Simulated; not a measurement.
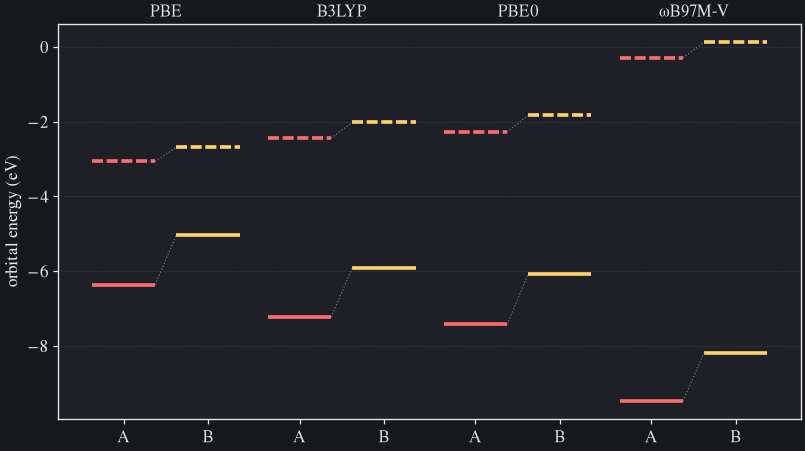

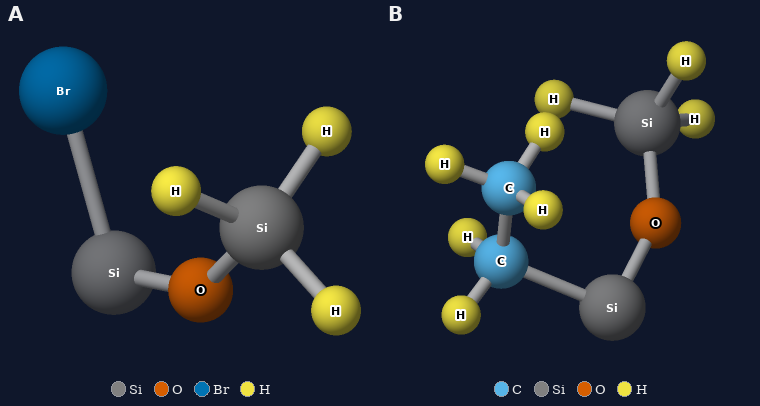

One change: A, Si₂H₃OBr (SMILES [SiH3]O[Si]Br), becomes B, C₂H₈OSi₂ (SMILES CC[Si]O[SiH3]). Br on Si is replaced by C₂H₅. HOMO (solid) and LUMO (dashed) computed in def2-TZVPP at PBE0-D4/def2-TZVP geometries, both minima by their frequencies, gas phase. Empty levels above zero depend strongly on the basis.

What does the change do to HOMO and LUMO?

Answer. PBE: the HOMO rises by 1.34 eV, the LUMO rises by 0.38 eV, and the separation goes from 3.30 to 2.34 eV. B3LYP: the HOMO rises by 1.32 eV, the LUMO rises by 0.42 eV, and the separation goes from 4.79 to 3.89 eV. PBE0: the HOMO rises by 1.34 eV, the LUMO rises by 0.44 eV, and the separation goes from 5.15 to 4.25 eV. ωB97M-V: the HOMO rises by 1.29 eV, the LUMO rises by 0.41 eV, and the separation goes from 9.18 to 8.30 eV.

Do the functionals agree on the effect?

Answer. They agree on the direction for both levels; the HOMO shift lies between 1.29 and 1.34 eV and the LUMO shift between 0.38 and 0.44 eV, while the separations themselves differ by up to 6.0 eV between functionals.

Known limits of this run: one conformer of each flexible molecule.
